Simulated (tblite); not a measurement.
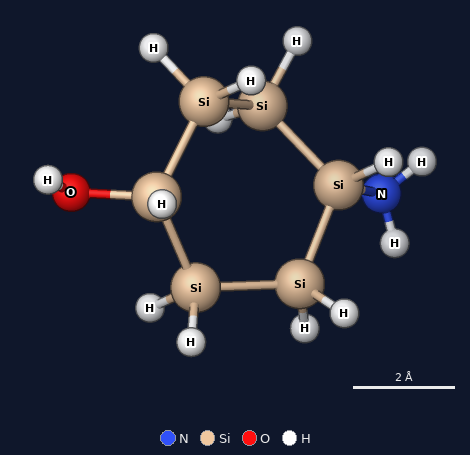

**Figure 1.** The structure as given in the input (ball-and-stick view, seen at a tilt).

## Si6NH13O: geometry relaxation (part 1 of 4)

The run: geometry relaxation of Si6NH13O. Method and program: GFN2-xTB geometry optimisation, gas phase (tblite 0.8.0).

### The program's output
```
step      E/eV     max force
  0    -651.29343    3.387
  1    -651.83974    1.247
  2    -651.98216    0.632
  3    -652.04091    0.642
  4    -652.22738    0.689
  5    -652.28389    0.450
  6    -652.31645    0.357
  7    -652.34787    0.332
  8    -652.37814    0.466
  9    -652.40343    0.429
 10    -652.42197    0.312
 11    -652.43121    0.189
 12    -652.43526    0.135
 13    -652.43748    0.120
 14    -652.43907    0.092
 15    -652.44072    0.102
 16    -652.44250    0.103
 17    -652.44431    0.101
 18    -652.44613    0.119
 19    -652.44816    0.136
 20    -652.45071    0.137
 21    -652.45378    0.126
 22    -652.45672    0.117
 23    -652.45918    0.130
 24    -652.46146    0.125
 25    -652.46381    0.115
 26    -652.46589    0.197
 27    -652.46777    0.145
 28    -652.46988    0.113
 29    -652.47347    0.150
 30    -652.47597    0.141
 31    -652.47943    0.113
 32    -652.48088    0.096
 33    -652.48156    0.101
 34    -652.48238    0.082
 35    -652.48385    0.107
 36    -652.48543    0.092
 37    -652.48666    0.080
 38    -652.48745    0.071
 39    -652.48817    0.087
 40    -652.48898    0.087
 41    -652.48997    0.074
 42    -652.49105    0.079
 43    -652.49217    0.110
 44    -652.49309    0.095
 45    -652.49388    0.058
 46    -652.49445    0.050
 47    -652.49482    0.038
 48    -652.49500    0.033
 49    -652.49526    0.032
 50    -652.49562    0.047
 51    -652.49606    0.055
 52    -652.49641    0.044
 53    -652.49661    0.028
 54    -652.49673    0.025
 55    -652.49684    0.025
 56    -652.49698    0.027
 57    -652.49714    0.032
 58    -652.49731    0.035
 59    -652.49747    0.034
 60    -652.49757    0.024
 61    -652.49764    0.020
 62    -652.49771    0.020
 63    -652.49779    0.019
 64    -652.49788    0.020
 65    -652.49797    0.022
 66    -652.49810    0.031
 67    -652.49827    0.032
 68    -652.49845    0.029
 69    -652.49858    0.019
 70    -652.49865    0.018
 71    -652.49872    0.019
 72    -652.49884    0.026
 73    -652.49903    0.033
 74    -652.49923    0.031
 75    -652.49935    0.017
 76    -652.49939    0.017
 77    -652.49943    0.018
 78    -652.49947    0.018
 79    -652.49957    0.026
 80    -652.49971    0.027
 81    -652.49983    0.022
 82    -652.49992    0.018
 83    -652.49999    0.020
 84    -652.50009    0.023
 85    -652.50021    0.027
 86    -652.50036    0.032
 87    -652.50053    0.026
 88    -652.50071    0.026
 89    -652.50087    0.026
 90    -652.50100    0.024
 91    -652.50113    0.028
 92    -652.50132    0.036
 93    -652.50167    0.058
 94    -652.50227    0.084
 95    -652.50298    0.082
 96    -652.50349    0.044
 97    -652.50369    0.028
 98    -652.50379    0.028
 99    -652.50395    0.034
100    -652.50430    0.061
101    -652.50518    0.096
102    -652.50648    0.109
103    -652.50765    0.078
104    -652.50838    0.047
105    -652.50863    0.070
106    -652.50894    0.086
107    -652.50949    0.074
108    -652.51085    0.048
109    -652.51340    0.092
110    -652.51348    0.190
111    -652.51621    0.052
112    -652.51716    0.061
113    -652.51761    0.119
114    -652.51862    0.055
115    -652.51924    0.046
116    -652.52286    0.171
117    -652.52435    0.136
118    -652.52674    0.110
119    -652.52861    0.182
120    -652.53048    0.110
121    -652.53155    0.128
122    -652.53268    0.081
123    -652.53405    0.106
124    -652.53569    0.126
125    -652.53796    0.148
126    -652.54075    0.132
127    -652.54353    0.127
128    -652.54550    0.133
129    -652.54681    0.146
130    -652.54821    0.089
131    -652.54959    0.056
132    -652.55041    0.128
133    -652.55134    0.075
134    -652.55267    0.084
135    -652.55362    0.113
136    -652.55467    0.152
137    -652.55602    0.139
138    -652.55718    0.085
139    -652.55813    0.113
140    -652.55936    0.076
141    -652.56063    0.064
142    -652.56153    0.072
143    -652.56240    0.093
144    -652.56327    0.076
145    -652.56424    0.086
146    -652.56531    0.070
147    -652.56691    0.070
148    -652.56859    0.088
149    -652.56943    0.073
150    -652.57018    0.066
151    -652.57098    0.075
152    -652.57186    0.073
153    -652.57270    0.080
154    -652.57353    0.077
155    -652.57442    0.098
156    -652.57512    0.074
157    -652.57573    0.082
158    -652.57616    0.051
159    -652.57659    0.040
160    -652.57701    0.048
161    -652.57742    0.056
162    -652.57773    0.058
163    -652.57796    0.036
164    -652.57820    0.041
165    -652.57839    0.040
166    -652.57869    0.043
167    -652.57892    0.039
168    -652.57912    0.036
169    -652.57927    0.028
170    -652.57940    0.030
171    -652.57952    0.026
172    -652.57965    0.027
173    -652.57980    0.028
174    -652.57996    0.028
175    -652.58012    0.027
176    -652.58032    0.033
177    -652.58062    0.045
178    -652.58104    0.052
179    -652.58150    0.043
180    -652.58190    0.041
181    -652.58223    0.057
182    -652.58260    0.052
183    -652.58304    0.049
184    -652.58357    0.055
185    -652.58410    0.066
186    -652.58470    0.087
187    -652.58543    0.101
188    -652.58651    0.084
189    -652.58766    0.085
190    -652.58860    0.072
191    -652.58923    0.068
192    -652.58981    0.075
193    -652.59051    0.070
194    -652.59150    0.094
195    -652.59244    0.092
196    -652.59352    0.095
197    -652.59474    0.106
198    -652.59641    0.099
199    -652.59760    0.138
200    -652.59940    0.107
201    -652.60115    0.092
202    -652.60260    0.077
203    -652.60389    0.100
204    -652.60495    0.101
205    -652.60621    0.087
206    -652.60727    0.059
207    -652.60807    0.094
208    -652.60859    0.077
209    -652.60911    0.067
210    -652.60975    0.065
211    -652.61056    0.068
212    -652.61130    0.058
213    -652.61186    0.060
214    -652.61208    0.075
215    -652.61234    0.054
216    -652.61267    0.033
217    -652.61297    0.033
218    -652.61353    0.042
219    -652.61402    0.055
220    -652.61453    0.096
221    -652.61505    0.054
222    -652.61566    0.063
223    -652.61612    0.056
224    -652.61636    0.037
225    -652.61656    0.023
226    -652.61676    0.023
227    -652.61686    0.023
228    -652.61716    0.030
229    -652.61741    0.029
230    -652.61768    0.031
231    -652.61790    0.036
232    -652.61807    0.023
233    -652.61818    0.017
234    -652.61825    0.016
235    -652.61832    0.016
236    -652.61839    0.016
237    -652.61846    0.017
238    -652.61853    0.022
239    -652.61860    0.024
240    -652.61865    0.019
241    -652.61870    0.014
242    -652.61873    0.011
243    -652.61875    0.010
244    -652.61878    0.010
245    -652.61880    0.011
246    -652.61882    0.008
```

### Trajectory as extended XYZ (Å, eV, eV/Å), 39 of the 247 frames kept, from step=0 to step=246
```
21
Properties=species:S:1:pos:R:3:forces:R:3 step=0 energy=-651.29343
N     3.4308   -0.4902   -0.5024   -0.8180  -0.3710   0.9780
Si    1.9040   -0.1959    0.4087    3.3730   0.1210   0.2820
Si    1.0435    1.6939   -0.3190    0.6730   1.5960  -1.0430
Si   -0.9195    1.9637    0.6874   -0.0480   1.9600   1.0140
Si   -2.3353    0.3067    0.3973   -3.1660   0.7840  -0.5740
O    -3.5372    0.7933   -0.7569    0.1880  -0.1840   2.2450
Si   -1.4787   -1.5888   -0.3031   -1.6250  -1.7170  -1.0910
Si    0.6318   -1.9559    0.1729    0.7220  -2.4390   0.0870
H     3.5636   -1.5051   -0.6566    0.3780   1.0660   0.1750
H     4.2360   -0.0506   -0.0398   -0.3750  -0.6140  -0.5520
H     2.2692   -0.0183    1.8380   -0.0480  -0.0490  -0.0070
H     0.8787    1.6940   -1.7798    0.1140   0.1590   0.0230
H     1.9208    2.7982    0.1135   -0.0400   0.0360  -0.3180
H    -1.5208    3.2342    0.2677   -0.0340   0.1190   0.1480
H    -0.6460    2.1133    2.1433   -0.1190   0.0510  -0.2320
H    -3.0587    0.0809    1.6731   -0.0960  -0.0050  -0.1250
H    -4.3230    1.1094   -0.2597    0.8120  -0.2840  -0.9620
H    -1.7118   -1.7295   -1.7512    0.0030  -0.1030   0.0860
H    -2.2788   -2.6682    0.3339    0.0940   0.0400  -0.2420
H     1.1986   -2.7945   -0.9082   -0.0130  -0.0500   0.2220
H     0.7238   -2.7736    1.3951    0.0260  -0.1130  -0.1120
21
Properties=species:S:1:pos:R:3:forces:R:3 step=6 energy=-652.31645
N     3.4506   -0.5207   -0.4370    0.1100  -0.0360   0.1640
Si    2.0022   -0.1896    0.4657   -0.0340  -0.2000  -0.1720
Si    1.0977    1.7849   -0.3518   -0.0520   0.0020   0.1800
Si   -0.9405    2.0924    0.7277    0.0430   0.0050  -0.1410
Si   -2.4202    0.3325    0.4465   -0.0800  -0.0290  -0.0990
O    -3.5763    0.7679   -0.6416    0.0250  -0.0930   0.0840
Si   -1.5841   -1.6816   -0.3545    0.2310  -0.0260   0.1000
Si    0.6636   -2.0731    0.1740   -0.1620   0.0200  -0.0370
H     3.6670   -1.4759   -0.6727   -0.0760  -0.0660  -0.0070
H     4.3064   -0.0884   -0.1298    0.0510   0.1750  -0.0610
H     2.3006   -0.0198    1.9129    0.0420  -0.0120  -0.0730
H     0.9139    1.7570   -1.8268    0.1370   0.1410   0.2980
H     1.9796    2.9089    0.0291   -0.0570  -0.0020  -0.2980
H    -1.5653    3.3637    0.3036    0.0500  -0.0290   0.2330
H    -0.6640    2.1639    2.1820   -0.0770   0.1810  -0.1620
H    -3.1395    0.0696    1.7094   -0.0550  -0.0020   0.0390
H    -4.3985    1.1598   -0.3645    0.0180   0.0540  -0.0440
H    -1.7457   -1.7903   -1.8264   -0.0860  -0.1070   0.3030
H    -2.3454   -2.7713    0.3019   -0.0040   0.0350  -0.2960
H     1.2462   -2.8979   -0.9178   -0.0430  -0.0010   0.3200
H     0.7429   -2.8751    1.4244    0.0190  -0.0110  -0.3320
21
Properties=species:S:1:pos:R:3:forces:R:3 step=13 energy=-652.43748
N     3.4855   -0.5459   -0.3869    0.0010  -0.0020  -0.0600
Si    2.0162   -0.2126    0.4573   -0.0560  -0.0020  -0.0520
Si    1.1134    1.7909   -0.3037   -0.0370   0.0450  -0.0010
Si   -0.9554    2.1071    0.7086    0.0150   0.0070  -0.0180
Si   -2.4417    0.3301    0.4653   -0.0140   0.0300  -0.0560
O    -3.6033    0.7313   -0.6221    0.0150  -0.0950  -0.0720
Si   -1.5863   -1.6843   -0.3279    0.0410   0.0060   0.0180
Si    0.6523   -2.0753    0.1662   -0.0110  -0.0100   0.0010
H     3.6917   -1.4857   -0.6758    0.0560  -0.0560   0.0160
H     4.3360   -0.0535   -0.1740    0.0100   0.0510  -0.0150
H     2.3151   -0.0321    1.8961    0.0160  -0.0180   0.0740
H     0.9596    1.8144   -1.7691   -0.0130  -0.0290   0.0040
H     1.9897    2.9512   -0.0765    0.0110   0.0130   0.0180
H    -1.5706    3.4056    0.3779   -0.0030  -0.0270   0.0060
H    -0.6927    2.2359    2.1524   -0.0160   0.0360   0.0480
H    -3.1680    0.0683    1.7242   -0.0030   0.0140   0.0640
H    -4.4064    1.1919   -0.4009    0.0500   0.0430   0.0250
H    -1.7794   -1.8391   -1.7788   -0.0010   0.0350   0.0170
H    -2.3730   -2.8060    0.2113   -0.0260  -0.0330  -0.0040
H     1.2578   -2.9487   -0.8536   -0.0090  -0.0080  -0.0160
H     0.7506   -2.9267    1.3643   -0.0250   0.0000   0.0030
21
Properties=species:S:1:pos:R:3:forces:R:3 step=19 energy=-652.44816
N     3.4865   -0.5495   -0.4057   -0.0160   0.0170  -0.0060
Si    2.0189   -0.2145    0.4484   -0.0450   0.0040   0.0250
Si    1.1103    1.8053   -0.2975    0.0460  -0.0960   0.0320
Si   -0.9575    2.1102    0.7170   -0.0430  -0.0310  -0.0250
Si   -2.4485    0.3299    0.4602    0.0800  -0.0480   0.0190
O    -3.6124    0.6842   -0.6445    0.0250  -0.0180   0.1320
Si   -1.5845   -1.6890   -0.3146   -0.0200   0.0380  -0.0060
Si    0.6523   -2.0830    0.1640    0.0220   0.0720   0.0080
H     3.7219   -1.4955   -0.6563    0.0030   0.0020   0.0440
H     4.3247   -0.0339   -0.1942    0.0000   0.0360  -0.0380
H     2.3172   -0.0479    1.9000   -0.0050  -0.0250  -0.0720
H     0.9552    1.8059   -1.7630   -0.0200   0.0000   0.0070
H     1.9946    2.9623   -0.0778   -0.0100   0.0000   0.0100
H    -1.5772    3.4037    0.3847   -0.0230   0.0220  -0.0280
H    -0.7077    2.2602    2.1616   -0.0110  -0.0030   0.0320
H    -3.1622    0.0838    1.7366    0.0020   0.0380  -0.0410
H    -4.3671    1.2142   -0.4032    0.0240   0.0320  -0.0830
H    -1.7814   -1.8228   -1.7646    0.0100   0.0280  -0.0380
H    -2.3822   -2.8159    0.1964   -0.0170  -0.0230   0.0270
H     1.2523   -2.9579   -0.8548   -0.0010  -0.0280  -0.0330
H     0.7378   -2.9329    1.3615   -0.0010  -0.0170   0.0340
21
Properties=species:S:1:pos:R:3:forces:R:3 step=26 energy=-652.46589
N     3.4812   -0.5450   -0.4380    0.0140  -0.0080   0.0070
Si    2.0163   -0.2262    0.4297    0.0500  -0.0440   0.1210
Si    1.1097    1.7952   -0.2729   -0.0160   0.0130  -0.0100
Si   -0.9626    2.1146    0.7247   -0.0040   0.0200   0.0690
Si   -2.4212    0.3164    0.4816   -0.0680  -0.0620   0.0720
O    -3.6103    0.6013   -0.6089   -0.0880   0.1680  -0.0530
Si   -1.5866   -1.7024   -0.3074   -0.0240  -0.0090  -0.0060
Si    0.6543   -2.0915    0.1610   -0.0630  -0.0590  -0.0340
H     3.7670   -1.5011   -0.5839    0.0090   0.0670   0.0260
H     4.2927    0.0281   -0.2639   -0.0420  -0.0150  -0.0630
H     2.3222   -0.0894    1.8825   -0.0130   0.0040  -0.0340
H     0.9349    1.7898   -1.7341   -0.0160   0.0070  -0.0440
H     1.9855    2.9602   -0.0704    0.0180  -0.0030   0.0230
H    -1.5982    3.3969    0.3721   -0.0010   0.0070  -0.0470
H    -0.7459    2.2919    2.1755    0.0040  -0.0130  -0.0430
H    -3.1494    0.1295    1.7538    0.0330  -0.0270   0.0850
H    -4.2763    1.2733   -0.4689    0.1200  -0.0920  -0.0580
H    -1.7763   -1.7747   -1.7655   -0.0010  -0.0170   0.0190
H    -2.3980   -2.8343    0.1863    0.0470   0.0590  -0.0400
H     1.2328   -2.9769   -0.8639    0.0050  -0.0090   0.0160
H     0.7192   -2.9389    1.3649    0.0390   0.0130  -0.0070
21
Properties=species:S:1:pos:R:3:forces:R:3 step=32 energy=-652.48088
N     3.4703   -0.5404   -0.4520   -0.0480  -0.0200   0.0140
Si    2.0123   -0.2493    0.4383   -0.0080   0.0280  -0.0370
Si    1.0998    1.7781   -0.2569   -0.0110   0.0120  -0.0170
Si   -0.9759    2.1127    0.7333    0.0160  -0.0150   0.0110
Si   -2.4316    0.3036    0.5264    0.0270   0.0410   0.0120
O    -3.5872    0.5847   -0.6005    0.0380  -0.0280   0.0140
Si   -1.5968   -1.6941   -0.3095    0.0400  -0.0260   0.0270
Si    0.6400   -2.1108    0.1490    0.0620   0.0000   0.0130
H     3.8049   -1.4883   -0.5165    0.0430   0.0030  -0.0120
H     4.2544    0.0857   -0.3538   -0.0450   0.0090  -0.0290
H     2.3282   -0.1172    1.8828   -0.0030   0.0070   0.0580
H     0.9130    1.7848   -1.7197    0.0070  -0.0020   0.0070
H     1.9806    2.9430   -0.0538   -0.0100  -0.0390   0.0150
H    -1.6112    3.3854    0.3362    0.0110  -0.0340  -0.0070
H    -0.7700    2.3109    2.1795    0.0110   0.0290  -0.0040
H    -3.1293    0.1412    1.8233   -0.0210  -0.0420  -0.0530
H    -4.1912    1.3176   -0.5466   -0.0560   0.0780  -0.0030
H    -1.7745   -1.7508   -1.7692   -0.0190   0.0030   0.0110
H    -2.3966   -2.8359    0.1651   -0.0160  -0.0090  -0.0150
H     1.2228   -3.0042   -0.8670   -0.0130   0.0050   0.0230
H     0.7290   -2.9398    1.3657   -0.0040   0.0020  -0.0290
21
Properties=species:S:1:pos:R:3:forces:R:3 step=39 energy=-652.48817
N     3.4526   -0.5488   -0.4604    0.0120   0.0010   0.0160
Si    2.0095   -0.2515    0.4502    0.0020  -0.0410  -0.0770
Si    1.0885    1.7687   -0.2530    0.0320  -0.0170   0.0100
Si   -0.9768    2.1066    0.7474   -0.0150  -0.0170  -0.0110
Si   -2.4286    0.2979    0.5448    0.0020   0.0080  -0.0060
O    -3.5747    0.5902   -0.5881   -0.0090   0.0220  -0.0200
Si   -1.5870   -1.6973   -0.2968   -0.0170  -0.0040  -0.0050
Si    0.6526   -2.1161    0.1475   -0.0200  -0.0390   0.0190
H     3.8499   -1.4757   -0.4791   -0.0480   0.0360   0.0190
H     4.1985    0.1278   -0.4305    0.0030   0.0320  -0.0380
H     2.3237   -0.1298    1.8971    0.0080   0.0210   0.0340
H     0.9032    1.7798   -1.7161    0.0190   0.0000   0.0250
H     1.9801    2.9203   -0.0330    0.0030  -0.0070  -0.0080
H    -1.6146    3.3625    0.3094   -0.0020   0.0060   0.0000
H    -0.7754    2.3448    2.1861    0.0160   0.0260   0.0110
H    -3.1327    0.1237    1.8349   -0.0290  -0.0220  -0.0340
H    -4.1407    1.3575   -0.5910    0.0230  -0.0100   0.0430
H    -1.7819   -1.7312   -1.7544    0.0120   0.0120  -0.0200
H    -2.4034   -2.8408    0.1431    0.0020  -0.0110   0.0270
H     1.2154   -3.0245   -0.8644    0.0080   0.0190   0.0020
H     0.7328   -2.9474    1.3609   -0.0010  -0.0140   0.0140
```

Run time: the GFN2-xTB geometry optimisation behind this (21 atoms in its input) took 3.4 s (wall time) on one thread of Arm Neoverse V2, with a peak memory of 0.18 GiB. The host was shared, so the time is rough.
